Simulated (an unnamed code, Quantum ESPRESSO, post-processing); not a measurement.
# Thickness dependence of honeycomb InSb, part 3 of 8

Aim: screening, gap and ionisation potential of honeycomb InSb against the number of layers.

Quantum ESPRESSO 7.5; plane-wave DFT, PBEsol, GBRV ultrasoft pseudopotentials; geometry by the unnamed code with PAW datasets.

So far. Step 3 (Ground state, 1 layer: no field): The run needed 12 iterations to bring the estimated error under 1e-09 Ry; the largest force on any atom, held or free, is 0.15 eV/Å. Step 6 (Electrostatic potential, 1 layer): The slope in the vacuum is 0.100 eV/Å for an applied 0.10 V/Å, as it should be.

## Step 7: Band structure, 1 layer: no field

The density is frozen and the levels are solved along a path.

File n1.f0.bands.in:

```
&control
  prefix = 'n1.f0.bands'
  outdir = './out'
  pseudo_dir = './pseudo'
  calculation = 'bands'
  tefield = .true.
  dipfield = .true.
/
&system
  ibrav = 0
  nat = 2
  ntyp = 2
  ecutwfc = 40
  ecutrho = 200
  occupations = 'smearing'
  smearing = 'fd'
  degauss = 0.004
  edir = 3
  emaxpos = 0.97
  eopreg = 0.04
  eamp = 0.0
  nbnd = 18
/
&electrons
  conv_thr = 1e-07
  mixing_beta = 0.4
  electron_maxstep = 120
  mixing_mode = 'local-TF'
/
ATOMIC_SPECIES
  Sb  121.7600  sb_pbesol_v1.4.uspp.F.UPF
  In  114.8180  in_pbesol_v1.4.uspp.F.UPF
CELL_PARAMETERS angstrom
  4.67344887622271 0.00000000000000 0.00000000000000
  -2.33672443811135 4.04732545009670 -0.00000000000000
  0.00000000000000 -0.00000000000000 17.75000000000000
ATOMIC_POSITIONS crystal
  Sb  0.666666666667 0.333333333333 0.478351124341
  In  0.333333333333 0.666666666667 0.521648875659
K_POINTS crystal_b
4
  0.0000000000 0.0000000000 0.0000000000 12
  0.5000000000 0.0000000000 0.0000000000 12
  0.3333333333 0.3333333333 0.0000000000 12
  0.0000000000 0.0000000000 0.0000000000 1
```

On the command line:

```sh
> cp -r out/n1.f0.save out/n1.f0.bands.save
> cp out/n1.f0.xml out/n1.f0.bands.xml
> OMP_NUM_THREADS=1 mpirun -n 4 pw.x -nk 4 -in n1.f0.bands.in > n1.f0.bands.out
```

The log of the run:

```text
[banner, memory and clock lines left out]
Program PWSCF v.7.5 starts

          URL

     Presently no symmetry can be used with electric field

     Atomic positions and unit cell read from directory:
     ./out/n1.f0.bands.save/

     G-vector sticks info

     bravais-lattice index     =            0
     lattice parameter (alat)  =       8.8315  a.u.
     unit-cell volume          =    2265.6905 (a.u.)^3
     number of atoms/cell      =            2
     number of atomic types    =            2
     number of electrons       =        28.00
     number of Kohn-Sham states=           18
     kinetic-energy cutoff     =      40.0000  Ry
     charge density cutoff     =     200.0000  Ry
     Exchange-correlation= SLA  PW   PSX  PSC
                           (   1   4  10   8   0   0   0)

     celldm(1)=   8.831538  celldm(2)=   0.000000  celldm(3)=   0.000000
     celldm(4)=   0.000000  celldm(5)=   0.000000  celldm(6)=   0.000000

     crystal axes: (cart. coord. in units of alat)
               a(1) = (   1.000000   0.000000   0.000000 )
               a(2) = (  -0.500000   0.866025  -0.000000 )
               a(3) = (   0.000000  -0.000000   3.798052 )

     reciprocal axes: (cart. coord. in units 2 pi/alat)
               b(1) = (  1.000000  0.577350  0.000000 )
               b(2) = ( -0.000000  1.154701  0.000000 )
               b(3) = ( -0.000000  0.000000  0.263293 )

     PseudoPot. # 1 for Sb read from file:
     ./pseudo/sb_pbesol_v1.4.uspp.F.UPF
     Pseudo is Ultrasoft + core correction, Zval = 15.0
     Generated by new atomic code, or converted to UPF format
     Using radial grid of  891 points,  6 beta functions with:
                l(1) =   0
                l(2) =   0
                l(3) =   1
                l(4) =   1
                l(5) =   2
                l(6) =   2
     Q(r) pseudized with  8 coefficients,  rinner =    1.350   1.350   1.350
                                                       1.350   1.350

     PseudoPot. # 2 for In read from file:
     ./pseudo/in_pbesol_v1.4.uspp.F.UPF
     Pseudo is Ultrasoft + core correction, Zval = 13.0
     Generated by new atomic code, or converted to UPF format
     Using radial grid of  889 points,  6 beta functions with:
                l(1) =   0
                l(2) =   0
                l(3) =   1
                l(4) =   1
                l(5) =   2
                l(6) =   2
     Q(r) pseudized with  6 coefficients,  rinner =    1.400   1.400   1.400
                                                       1.400   1.400

     atomic species   valence    mass     pseudopotential
     Sb               15.00   121.76000     Sb( 1.00)
     In               13.00   114.81800     In( 1.00)

     No symmetry found

   Cartesian axes

     site n.     atom                  positions (alat units)
         1        Sb     tau(   1) = (   0.5000000   0.2886751   1.8168023  )
         2        In     tau(   2) = (  -0.0000000   0.5773503   1.9812493  )

     number of k points=    37  Fermi-Dirac smearing, width (Ry)=  0.0040
                       cart. coord. in units 2pi/alat
        k(    1) = (   0.0000000   0.0000000   0.0000000), wk =   0.0540541
        k(    2) = (   0.0416667   0.0240563   0.0000000), wk =   0.0540541
        k(    3) = (   0.0833333   0.0481125   0.0000000), wk =   0.0540541
        k(    4) = (   0.1250000   0.0721688   0.0000000), wk =   0.0540541
        k(    5) = (   0.1666667   0.0962250   0.0000000), wk =   0.0540541
        k(    6) = (   0.2083333   0.1202813   0.0000000), wk =   0.0540541
        k(    7) = (   0.2500000   0.1443376   0.0000000), wk =   0.0540541
        k(    8) = (   0.2916667   0.1683938   0.0000000), wk =   0.0540541
        k(    9) = (   0.3333333   0.1924501   0.0000000), wk =   0.0540541
        k(   10) = (   0.3750000   0.2165064   0.0000000), wk =   0.0540541
        k(   11) = (   0.4166667   0.2405626   0.0000000), wk =   0.0540541
        k(   12) = (   0.4583333   0.2646189   0.0000000), wk =   0.0540541
        k(   13) = (   0.5000000   0.2886751   0.0000000), wk =   0.0540541
        k(   14) = (   0.4861111   0.3127314   0.0000000), wk =   0.0540541
        k(   15) = (   0.4722222   0.3367877   0.0000000), wk =   0.0540541
        k(   16) = (   0.4583333   0.3608439   0.0000000), wk =   0.0540541
        k(   17) = (   0.4444444   0.3849002   0.0000000), wk =   0.0540541
        k(   18) = (   0.4305556   0.4089564   0.0000000), wk =   0.0540541
        k(   19) = (   0.4166667   0.4330127   0.0000000), wk =   0.0540541
        k(   20) = (   0.4027778   0.4570690   0.0000000), wk =   0.0540541
        k(   21) = (   0.3888889   0.4811252   0.0000000), wk =   0.0540541
        k(   22) = (   0.3750000   0.5051815   0.0000000), wk =   0.0540541
        k(   23) = (   0.3611111   0.5292377   0.0000000), wk =   0.0540541
        k(   24) = (   0.3472222   0.5532940   0.0000000), wk =   0.0540541
        k(   25) = (   0.3333333   0.5773503   0.0000000), wk =   0.0540541
        k(   26) = (   0.3055556   0.5292377   0.0000000), wk =   0.0540541
        k(   27) = (   0.2777778   0.4811252   0.0000000), wk =   0.0540541
        k(   28) = (   0.2500000   0.4330127   0.0000000), wk =   0.0540541
        k(   29) = (   0.2222222   0.3849002   0.0000000), wk =   0.0540541
        k(   30) = (   0.1944444   0.3367877   0.0000000), wk =   0.0540541
        k(   31) = (   0.1666667   0.2886751   0.0000000), wk =   0.0540541
        k(   32) = (   0.1388889   0.2405626   0.0000000), wk =   0.0540541
        k(   33) = (   0.1111111   0.1924501   0.0000000), wk =   0.0540541
        k(   34) = (   0.0833333   0.1443376   0.0000000), wk =   0.0540541
        k(   35) = (   0.0555556   0.0962250   0.0000000), wk =   0.0540541
        k(   36) = (   0.0277778   0.0481125   0.0000000), wk =   0.0540541
        k(   37) = (   0.0000000   0.0000000   0.0000000), wk =   0.0540541

     Dense  grid:   108163 G-vectors     FFT dimensions: (  40,  40, 160)

     Smooth grid:    77481 G-vectors     FFT dimensions: (  36,  36, 135)

     The potential is recalculated from file :
     ./out/n1.f0.bands.save/charge-density

     negative rho (up, down):  2.952E-04 0.000E+00

     Adding external electric field

     Computed dipole along edir(3) :
        Dipole                0.1294 Ry au,          0.3290 Debye
        Dipole field          0.0007 Ry au,

        Potential amp.       -0.0462 Ry
        Total length         32.2009 bohr

     Starting wfcs are   18 randomized atomic wfcs

     Band Structure Calculation
     Davidson diagonalization with overlap

     ethr =  3.57E-10,  avg # of iterations = 37.3

     End of band structure calculation

[...]
1.4624   1.7837

          k = 0.1250 0.0722 0.0000 (  9641 PWs)   bands (ev):

   -30.4267 -30.4264 -30.3910 -30.3909 -30.3906 -16.6387 -16.5829 -16.5789
   -16.5110 -16.5063 -11.6648  -5.0397  -3.3913  -2.7399  -0.8803   0.4772
     1.4262   2.0164

          k = 0.1667 0.0962 0.0000 (  9635 PWs)   bands (ev):

   -30.4267 -30.4263 -30.3911 -30.3909 -30.3906 -16.6369 -16.5851 -16.5785
   -16.5120 -16.5039 -11.5798  -5.2859  -3.5568  -2.8810  -0.6604   0.4716
     1.5190   2.2516

          k = 0.2083 0.1203 0.0000 (  9649 PWs)   bands (ev):

   -30.4268 -30.4262 -30.3911 -30.3909 -30.3905 -16.6349 -16.5876 -16.5782
   -16.5132 -16.5011 -11.4740  -5.6147  -3.6044  -3.0307  -0.5823   0.4208
     1.7367   2.3840

          k = 0.2500 0.1443 0.0000 (  9645 PWs)   bands (ev):

   -30.4269 -30.4260 -30.3912 -30.3909 -30.3903 -16.6329 -16.5902 -16.5779
   -16.5145 -16.4979 -11.3506  -5.9842  -3.5690  -3.1775  -0.6144   0.3358
     1.9602   2.5988

          k = 0.2917 0.1684 0.0000 (  9661 PWs)   bands (ev):

   -30.4270 -30.4259 -30.3912 -30.3909 -30.3902 -16.6312 -16.5925 -16.5777
   -16.5158 -16.4948 -11.2145  -6.3573  -3.4823  -3.3129  -0.7110   0.2258
     2.1208   2.8643

          k = 0.3333 0.1925 0.0000 (  9680 PWs)   bands (ev):

   -30.4271 -30.4257 -30.3913 -30.3908 -30.3901 -16.6299 -16.5944 -16.5775
   -16.5170 -16.4918 -11.0730  -6.7077  -3.4305  -3.3666  -0.8378   0.1014
     2.2629   3.1153

          k = 0.3750 0.2165 0.0000 (  9686 PWs)   bands (ev):

   -30.4272 -30.4256 -30.3913 -30.3908 -30.3901 -16.6290 -16.5957 -16.5774
   -16.5181 -16.4892 -10.9365  -7.0140  -3.5259  -3.2404  -0.9724  -0.0203
     2.4209   3.3590

          k = 0.4167 0.2406 0.0000 (  9684 PWs)   bands (ev):

   -30.4273 -30.4255 -30.3914 -30.3908 -30.3900 -16.6285 -16.5966 -16.5773
   -16.5189 -16.4871 -10.8194  -7.2558  -3.5960  -3.1231  -1.0957  -0.1205
     2.5938   3.5701

          k = 0.4583 0.2646 0.0000 (  9682 PWs)   bands (ev):

   -30.4273 -30.4255 -30.3914 -30.3908 -30.3899 -16.6283 -16.5970 -16.5773
   -16.5194 -16.4858 -10.7387  -7.4125  -3.6389  -3.0374  -1.1854  -0.1855
     2.7505   3.6545

          k = 0.5000 0.2887 0.0000 (  9692 PWs)   bands (ev):

   -30.4273 -30.4255 -30.3914 -30.3908 -30.3899 -16.6282 -16.5971 -16.5773
   -16.5195 -16.4854 -10.7097  -7.4670  -3.6533  -3.0054  -1.2188  -0.2079
     2.8210   3.6465

          k = 0.4861 0.3127 0.0000 (  9678 PWs)   bands (ev):

   -30.4273 -30.4255 -30.3914 -30.3908 -30.3899 -16.6281 -16.5971 -16.5773
   -16.5195 -16.4854 -10.7070  -7.4674  -3.6911  -2.9895  -1.2085  -0.1769
     2.8171   3.6509

          k = 0.4722 0.3368 0.0000 (  9670 PWs)   bands (ev):

   -30.4273 -30.4255 -30.3914 -30.3908 -30.3899 -16.6277 -16.5973 -16.5775
   -16.5194 -16.4854 -10.6993  -7.4684  -3.7914  -2.9507  -1.1828  -0.0833
     2.8025   3.6377

          k = 0.4583 0.3608 0.0000 (  9672 PWs)   bands (ev):

   -30.4272 -30.4255 -30.3914 -30.3908 -30.3899 -16.6271 -16.5975 -16.5777
   -16.5193 -16.4855 -10.6866  -7.4705  -3.9291  -2.9033  -1.1530   0.0731
     2.7694   3.4860

          k = 0.4444 0.3849 0.0000 (  9697 PWs)   bands (ev):

   -30.4272 -30.4256 -30.3914 -30.3908 -30.3899 -16.6263 -16.5979 -16.5781
   -16.5192 -16.4858 -10.6696  -7.4742  -4.0839  -2.8542  -1.1288   0.2879
     2.7071   3.3732

          k = 0.4306 0.4090 0.0000 (  9693 PWs)   bands (ev):

   -30.4271 -30.4257 -30.3913 -30.3909 -30.3899 -16.6254 -16.5983 -16.5785
   -16.5191 -16.4859 -10.6488  -7.4800  -4.2415  -2.8056  -1.1147   0.5519
     2.6134   3.3103

          k = 0.4167 0.4330 0.0000 (  9707 PWs)   bands (ev):

   -30.4270 -30.4257 -30.3913 -30.3909 -30.3899 -16.6243 -16.5989 -16.5789
   -16.5190 -16.4860 -10.6254  -7.4884  -4.3918  -2.7575  -1.1113   0.8537
     2.5011   3.2880

          k = 0.4028 0.4571 0.0000 (  9723 PWs)   bands (ev):

   -30.4269 -30.4258 -30.3913 -30.3909 -30.3899 -16.6233 -16.5994 -16.5793
   -16.5189 -16.4861 -10.6004  -7.4997  -4.5274  -2.7104  -1.1176   1.1810
     2.3886   3.2882

          k = 0.3889 0.4811 0.0000 (  9711 PWs)   bands (ev):

   -30.4268 -30.4259 -30.3913 -30.3909 -30.3899 -16.6222 -16.6000 -16.5796
   -16.5188 -16.4862 -10.5755  -7.5137  -4.6429  -2.6652  -1.1315   1.5189
     2.2922   3.2921

          k = 0.3750 0.5052 0.0000 (  9721 PWs)   bands (ev):

   -30.4267 -30.4260 -30.3913 -30.3909 -30.3899 -16.6213 -16.6005 -16.5798
   -16.5187 -16.4863 -10.5523  -7.5293  -4.7346  -2.6239  -1.1504   1.8375
     2.2351   3.2794

          k = 0.3611 0.5292 0.0000 (  9701 PWs)   bands (ev):

   -30.4266 -30.4261 -30.3913 -30.3910 -30.3898 -16.6206 -16.6009 -16.5800
   -16.5187 -16.4862 -10.5330  -7.5445  -4.8004  -2.5894  -1.1704   2.0206
     2.3129   3.2368

          k = 0.3472 0.5533 0.0000 (  9703 PWs)   bands (ev):

   -30.4265 -30.4262 -30.3913 -30.3910 -30.3898 -16.6201 -16.6013 -16.5801
   -16.5187 -16.4862 -10.5198  -7.5563  -4.8394  -2.5656  -1.1866   2.0343
     2.5107   3.1838

          k = 0.3333 0.5774 0.0000 (  9711 PWs)   bands (ev):

   -30.4265 -30.4262 -30.3913 -30.3910 -30.3898 -16.6200 -16.6014 -16.5801
   -16.5187 -16.4862 -10.5150  -7.5612  -4.8522  -2.5568  -1.1932   2.0297
     2.5954   3.1677

          k = 0.3056 0.5292 0.0000 (  9721 PWs)   bands (ev):

   -30.4266 -30.4261 -30.3913 -30.3910 -30.3899 -16.6205 -16.6010 -16.5800
   -16.5187 -16.4864 -10.5379  -7.5339  -4.8047  -2.5972  -1.1581   2.0465
     2.4181   3.0542

          k = 0.2778 0.4811 0.0000 (  9727 PWs)   bands (ev):

   -30.4267 -30.4260 -30.3913 -30.3909 -30.3899 -16.6220 -16.6001 -16.5797
   -16.5185 -16.4869 -10.6110  -7.4356  -4.6738  -2.7160  -1.0463   1.9443
     2.2902   2.7608

          k = 0.2500 0.4330 0.0000 (  9707 PWs)   bands (ev):

   -30.4268 -30.4259 -30.3913 -30.3909 -30.3899 -16.6238 -16.5988 -16.5792
   -16.5181 -16.4880 -10.7308  -7.2536  -4.4774  -2.8882  -0.8733   1.6516
     2.2341   2.6179

          k = 0.2222 0.3849 0.0000 (  9685 PWs)   bands (ev):

   -30.4269 -30.4259 -30.3913 -30.3909 -30.3900 -16.6258 -16.5970 -16.5788
   -16.5173 -16.4899 -10.8837  -6.9909  -4.2321  -3.0815  -0.6702   1.3478
     1.9707   2.7713

          k = 0.1944 0.3368 0.0000 (  9699 PWs)   bands (ev):

   -30.4269 -30.4259 -30.3912 -30.3909 -30.3901 -16.6281 -16.5950 -16.5785
   -16.5164 -16.4925 -11.0524  -6.6596  -3.9537  -3.2694  -0.4728   1.0704
     1.7039   2.7060

          k = 0.1667 0.2887 0.0000 (  9659 PWs)   bands (ev):

   -30.4269 -30.4260 -30.3912 -30.3909 -30.3902 -16.6305 -16.5924 -16.5783
   -16.5152 -16.4956 -11.2215  -6.2775  -3.6582  -3.4303  -0.3267   0.8357
     1.4878   2.5313

          k = 0.1389 0.2406 0.0000 (  9657 PWs)   bands (ev):

   -30.4269 -30.4261 -30.3912 -30.3909 -30.3904 -16.6330 -16.5896 -16.5783
   -16.5139 -16.4990 -11.3789  -5.8683  -3.5431  -3.3614  -0.2929   0.6656
     1.3428   2.3949

          k = 0.1111 0.1925 0.0000 (  9645 PWs)   bands (ev):

   -30.4268 -30.4262 -30.3911 -30.3909 -30.3905 -16.6355 -16.5866 -16.5785
   -16.5125 -16.5024 -11.5164  -5.4693  -3.5727  -3.0847  -0.4205   0.5680
     1.2852   2.2794

          k = 0.0833 0.1443 0.0000 (  9653 PWs)   bands (ev):

   -30.4267 -30.4264 -30.3911 -30.3909 -30.3906 -16.6379 -16.5838 -16.5789
   -16.5114 -16.5054 -11.6281  -5.1384  -3.4709  -2.8466  -0.7010   0.5098
     1.3179   2.1596

          k = 0.0556 0.0962 0.0000 (  9641 PWs)   bands (ev):

   -30.4266 -30.4265 -30.3910 -30.3910 -30.3907 -16.6397 -16.5815 -16.5791
   -16.5104 -16.5076 -11.7101  -4.9287  -3.1990  -2.6649  -1.0975   0.4642
     1.4169   1.8658

          k = 0.0278 0.0481 0.0000 (  9637 PWs)   bands (ev):

   -30.4266 -30.4265 -30.3910 -30.3910 -30.3907 -16.6409 -16.5800 -16.5794
   -16.5098 -16.5091 -11.7603  -4.8325  -2.8008  -2.5519  -1.5543   0.4319
     1.5295   1.6519

          k = 0.0000 0.0000 0.0000 (  9637 PWs)   bands (ev):

   -30.4266 -30.4266 -30.3910 -30.3910 -30.3908 -16.6414 -16.5795 -16.5795
   -16.5096 -16.5096 -11.7771  -4.8069  -2.5136  -2.5136  -1.8575   0.4200
     1.5813   1.5813

     XML data file, pseudopotentials, collected wavefunctions

```

This step gave:

| Quantity | Value |
| --- | --- |
| dipole along the normal | 0.06850 e·Å |
| valence top, on the run's zero | -2.514 eV |
| conduction bottom, on the run's zero | -1.858 eV |
| gap by band count | 0.6561 eV |

Band numbers count within the set of bands kept for display. The electronic bands at the labelled points (eV, zero at the highest filled level of the SCF mesh; v1 is the highest filled band, c1 the lowest empty one):

```
point     v3     v2     v1    c1    c2    c3    c4
    Γ  -2.29   0.00   0.00  0.66  2.93  4.09  4.09
    M  -4.95  -1.14  -0.49  1.29  2.31  5.33  6.16
    K  -5.05  -2.34  -0.04  1.32  4.54  5.11  5.68
    Γ  -2.29   0.00   0.00  0.66  2.93  4.09  4.09
```

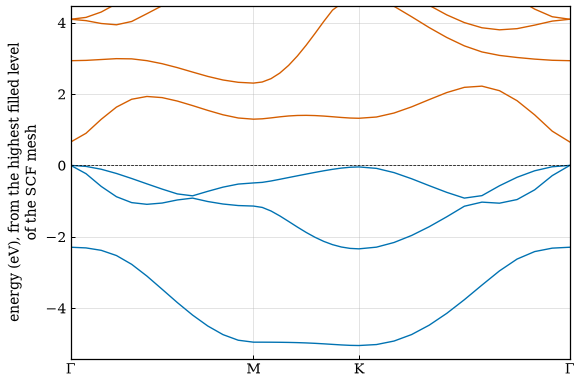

Electronic bands along the path; lines of filled and empty bands in two colours.

Along this path the valence top lies at Γ and the conduction bottom at Γ. The valence levels at Γ and K lie only 0.04 eV apart, so strain, functional or spin-orbit coupling can change their order.

## Step 8: Polarisability from the dipole between 0 and 0.1 V/A, 1 layer

Numbers from this step:

- change of slope in the vacuum: 0.09998 eV/Å
- polarisability a cell: 5.418 Å³
- sheet polarisability 4πα/A: 3.600 Å

Table of change of the potential energy, second field less first by z:

```
z (Å)  change of the potential energy, second field less first (eV)
    0                                                        -0.353
    2                                                        -0.507
    4                                                        -0.307
    6                                                        -0.111
    8                                                      -0.00485
   10                                                       0.00456
   12                                                         0.136
   14                                                         0.333
   16                                                         0.533
```

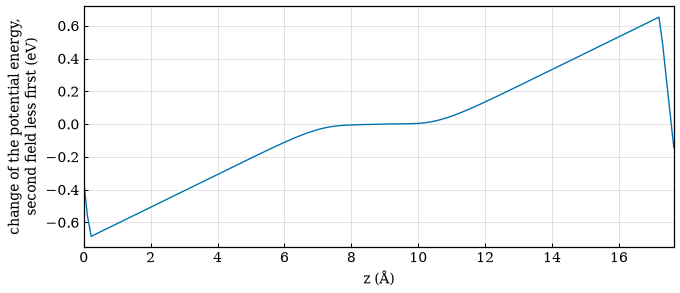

Change of the potential energy, second field less first against z.

(Continued in part 4 of 8.)

[Logs are printed without paths, hosts, clocks, repeated set-up lines and the standing remarks that a program may print on its own settings, such as how far it seeks lower states.]

[Hosts, paths, dates, database ids (printed as entryN), source tags and the programs' standing remarks are cut or masked in the printed files.]

[Maps of the electrostatic potential energy from the unnamed code leave out the sawtooth potential of an applied field or a dipole correction, so their vacuum need not be flat; planar profiles and work functions include it.]
